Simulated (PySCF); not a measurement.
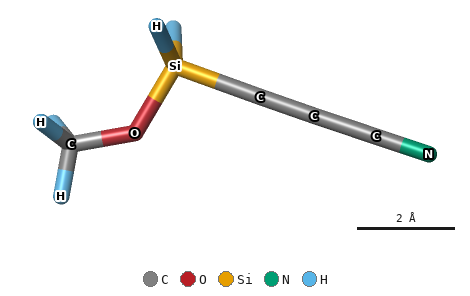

Fig. 1: The starting structure (stick view, seen at a tilt). Bond lengths as drawn: C–C 1.19 to 1.36 Å, C–H 1.09 to 1.13 Å, C–N 1.16 Å, C–O 1.36 Å, C–Si 1.89 Å, H–Si 1.45 to 1.47 Å and O–Si 1.61 Å.

## Geometry relaxation, with input and output: C₄H₅NOSi

The run: geometry relaxation of C₄H₅NOSi, SMILES CO[SiH2]C#CC#N. Method and program: PBE0-D3(BJ)/def2-SVP geometry optimisation, gas phase (PySCF 2.14.0).

## The input
```
{"job": {"xc": "PBE0", "basis": "def2-SVP", "d3": "d3bj", "grid": 1, "shake": 0.01, "kind": "geom"}, "charge": 0, "multiplicity": 1}
C     -2.492260     0.002260    -0.309680
O     -1.154550    -0.112140    -0.067080
Si     0.072050     0.841920    -0.484670
C      1.533870    -0.104780     0.256360
C      2.457720    -0.691560     0.710970
C      3.526180    -1.343060     1.244090
N      4.442690    -1.907170     1.689200
H     -2.698540     0.053770    -1.392870
H     -2.903760     0.951910     0.151350
H     -3.024320    -0.831270     0.139310
H      0.005720     2.167750     0.151180
H      0.274890     0.944100    -1.920670
```

The first line tells a small driver script what to run in PySCF; the rest is the geometry in Å.

Run on 1 CPU thread, shared host.

Command:
```bash
OMP_NUM_THREADS=1 python <driver script> task.json out
```

## Output
```
step   0  E = -574.08397073  max force = 0.072026
step   1  E = -574.09149959  max force = 0.005506
step   2  E = -574.09184435  max force = 0.003149
step   3  E = -574.09198720  max force = 0.002415
step   4  E = -574.09208208  max force = 0.001783
step   5  E = -574.09212040  max force = 0.001159
step   6  E = -574.09213283  max force = 0.000404
optimisation converged
```

## Trajectory as extended XYZ (Å, eV, eV/Å), 7 frames, from step=0 to step=6
```
12
Properties=species:S:1:pos:R:3:forces:R:3 step=0 energy=-15621.62054
C    -2.4923    0.0023   -0.3097   -1.1374   1.5194  -0.0279
O    -1.1545   -0.1121   -0.0671    0.1225  -0.9739   0.5188
Si    0.0721    0.8419   -0.4847    1.7607  -0.3556   0.8242
C     1.5339   -0.1048    0.2564   -3.7037   2.6243  -2.0234
C     2.4577   -0.6916    0.7110    2.5669  -1.5479   1.3027
C     3.5262   -1.3431    1.2441    0.8653  -0.6172   0.3822
N     4.4427   -1.9072    1.6892   -0.1948   0.1439  -0.0669
H    -2.6985    0.0538   -1.3929   -0.2154  -0.1532  -0.0340
H    -2.9038    0.9519    0.1514    0.1299  -0.6651  -0.3233
H    -3.0243   -0.8313    0.1393   -0.2471  -0.4286   0.0725
H     0.0057    2.1677    0.1512   -0.0116   0.3549   0.0892
H     0.2749    0.9441   -1.9207    0.0645   0.0990  -0.7139
12
Properties=species:S:1:pos:R:3:forces:R:3 step=1 energy=-15621.82541
C    -2.5631   -0.0051   -0.3216    0.2267  -0.1011   0.0617
O    -1.2007   -0.1714   -0.0111   -0.0156  -0.0280   0.0113
Si    0.0727    0.7948   -0.4278    0.1107  -0.0308   0.0023
C     1.6028   -0.0146    0.2368   -0.1129  -0.2476   0.1392
C     2.5540   -0.6262    0.7066   -0.1760   0.2831  -0.1785
C     3.6390   -1.2895    1.2285   -0.0791   0.0030   0.0001
N     4.5500   -1.8548    1.6773    0.0654  -0.0201   0.0164
H    -2.7464   -0.1165   -1.4018   -0.0182  -0.0196  -0.1055
H    -2.9421    0.9826   -0.0109   -0.0307   0.0375   0.0727
H    -3.1353   -0.7871    0.2051    0.0494   0.1149  -0.0360
H    -0.0372    2.1482    0.1879    0.0098   0.0079  -0.0107
H     0.2413    0.9128   -1.9067   -0.0295   0.0008   0.0269
12
Properties=species:S:1:pos:R:3:forces:R:3 step=2 energy=-15621.83479
C    -2.5495   -0.0038   -0.3242    0.0896   0.0284  -0.0085
O    -1.1937   -0.1860   -0.0132   -0.0294  -0.0765   0.0285
Si    0.0713    0.7856   -0.4298    0.0396   0.0831  -0.0523
C     1.5794   -0.0288    0.2411   -0.0625  -0.1619   0.0866
C     2.5359   -0.6269    0.7092    0.0491   0.1161  -0.0531
C     3.6281   -1.2787    1.2309   -0.0113  -0.0316   0.0252
N     4.5481   -1.8321    1.6775    0.0003   0.0129  -0.0088
H    -2.7355   -0.0963   -1.4091   -0.0055   0.0045   0.0005
H    -2.9207    0.9816    0.0100   -0.0208  -0.0045   0.0054
H    -3.1285   -0.7832    0.1913   -0.0235   0.0052  -0.0039
H    -0.0360    2.1393    0.1859   -0.0073   0.0122  -0.0151
H     0.2361    0.9025   -1.9074   -0.0183   0.0120  -0.0044
12
Properties=species:S:1:pos:R:3:forces:R:3 step=3 energy=-15621.83868
C    -2.5471    0.0047   -0.3305   -0.0202   0.0634  -0.0335
O    -1.1979   -0.2055   -0.0173   -0.0289  -0.0780   0.0437
Si    0.0681    0.7660   -0.4296    0.0312   0.0896  -0.0442
C     1.5648   -0.0555    0.2528   -0.0802  -0.0608   0.0153
C     2.5338   -0.6324    0.7185    0.1242   0.0302   0.0074
C     3.6376   -1.2655    1.2395    0.0029  -0.0251   0.0188
N     4.5702   -1.8002    1.6827   -0.0144   0.0120  -0.0079
H    -2.7302   -0.0575   -1.4189   -0.0020   0.0079   0.0224
H    -2.9081    0.9863    0.0281    0.0026  -0.0078  -0.0141
H    -3.1446   -0.7746    0.1620   -0.0179  -0.0350   0.0053
H    -0.0409    2.1219    0.1821   -0.0029   0.0019  -0.0069
H     0.2294    0.8856   -1.9073    0.0057   0.0018  -0.0063
12
Properties=species:S:1:pos:R:3:forces:R:3 step=4 energy=-15621.84126
C    -2.5523    0.0183   -0.3410   -0.0870   0.0432  -0.0187
O    -1.2109   -0.2292   -0.0236    0.0062  -0.0311   0.0271
Si    0.0638    0.7380   -0.4277    0.0161   0.0418  -0.0179
C     1.5514   -0.0895    0.2688   -0.0494  -0.0006  -0.0181
C     2.5380   -0.6384    0.7316    0.0917  -0.0051   0.0229
C     3.6555   -1.2476    1.2521    0.0004  -0.0045   0.0018
N     4.6021   -1.7597    1.6921   -0.0096   0.0002   0.0014
H    -2.7294   -0.0045   -1.4320    0.0050   0.0040   0.0159
H    -2.8985    0.9944    0.0466    0.0138  -0.0059  -0.0142
H    -3.1713   -0.7638    0.1209   -0.0010  -0.0267  -0.0014
H    -0.0450    2.0964    0.1790   -0.0022  -0.0051   0.0043
H     0.2317    0.8589   -1.9046    0.0158  -0.0104  -0.0031
12
Properties=species:S:1:pos:R:3:forces:R:3 step=5 energy=-15621.84230
C    -2.5596    0.0280   -0.3492   -0.0596   0.0118  -0.0088
O    -1.2221   -0.2413   -0.0279    0.0201   0.0087   0.0080
Si    0.0617    0.7198   -0.4253   -0.0032  -0.0004  -0.0010
C     1.5460   -0.1087    0.2794   -0.0118   0.0082  -0.0109
C     2.5434   -0.6404    0.7408    0.0262  -0.0034   0.0094
C     3.6679   -1.2363    1.2612    0.0003   0.0046  -0.0046
N     4.6209   -1.7369    1.7005   -0.0032  -0.0050   0.0056
H    -2.7298    0.0290   -1.4412    0.0042   0.0014   0.0040
H    -2.8967    1.0005    0.0546    0.0099  -0.0026  -0.0042
H    -3.1903   -0.7573    0.0923    0.0074  -0.0080  -0.0028
H    -0.0468    2.0795    0.1783   -0.0011  -0.0045   0.0059
H     0.2404    0.8373   -1.9013    0.0108  -0.0108  -0.0005
12
Properties=species:S:1:pos:R:3:forces:R:3 step=6 energy=-15621.84264
C    -2.5643    0.0329   -0.3547   -0.0138  -0.0070  -0.0012
O    -1.2279   -0.2440   -0.0304    0.0140   0.0208  -0.0029
Si    0.0615    0.7122   -0.4242   -0.0092  -0.0152   0.0025
C     1.5448   -0.1152    0.2852    0.0052   0.0032   0.0017
C     2.5462   -0.6401    0.7466   -0.0077   0.0005  -0.0011
C     3.6725   -1.2317    1.2677    0.0020   0.0044  -0.0029
N     4.6264   -1.7297    1.7081   -0.0023  -0.0033   0.0043
H    -2.7298    0.0441   -1.4472    0.0024   0.0007  -0.0019
H    -2.8984    1.0030    0.0561    0.0021  -0.0001   0.0015
H    -3.1980   -0.7554    0.0771    0.0038   0.0021  -0.0022
H    -0.0470    2.0727    0.1775    0.0003  -0.0012   0.0020
H     0.2490    0.8243   -1.8995    0.0032  -0.0048   0.0001
```

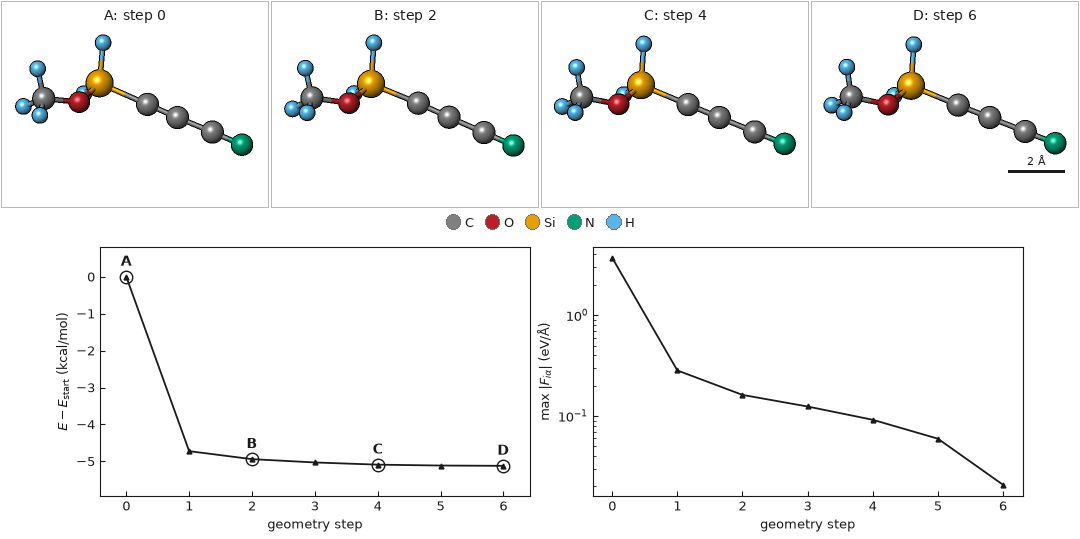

Fig. 2: Frames of the relaxation (ball-and-stick view, seen at a tilt) above the curves, on which the letters mark them (steps are counted from 0).

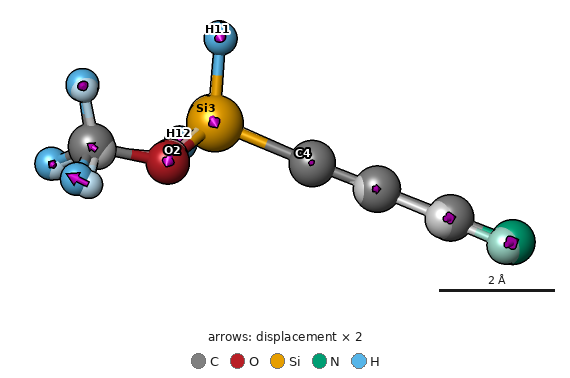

Fig. 3: Start (faint) and end (solid) with the displacements as pink arrows, magnified 2 times (ball-and-stick view, seen at a tilt). The two geometries are laid on each other by the best rigid fit. The energy falls by 5.12 kcal/mol in 6 geometry steps. Largest force component: 3.7 eV/Å at the start, 0.021 eV/Å at the end. The largest move after the best rigid fit is that of H10, 0.23 Å. Largest moves by element: H 0.23 Å, N 0.18 Å, Si 0.14 Å, O 0.14 Å, C 0.14 Å. Among the contacts that change: Si3–C4 1.893 → 1.841 Å, O2–Si3 1.609 → 1.653 Å, C1–O2 1.364 → 1.403 Å, Si3–H12 1.454 → 1.491 Å. Among the angles that change: C1–O2–Si3 130.7° → 125.0°, O2–Si3–C4 101.0° → 106.1°, H8–C1–H10 110.5° → 108.0°. (Atoms are counted from 1 in the order of the input.)

## Summary

- outcome: converged
- total energy: −574.092133 hartree
- dipole moment: 5.05 D
- point group: Cs
- wall time: 46 s
- peak memory: 0.52 GiB

Hardware used: one thread of Arm Neoverse V1. The machine was shared with other jobs.
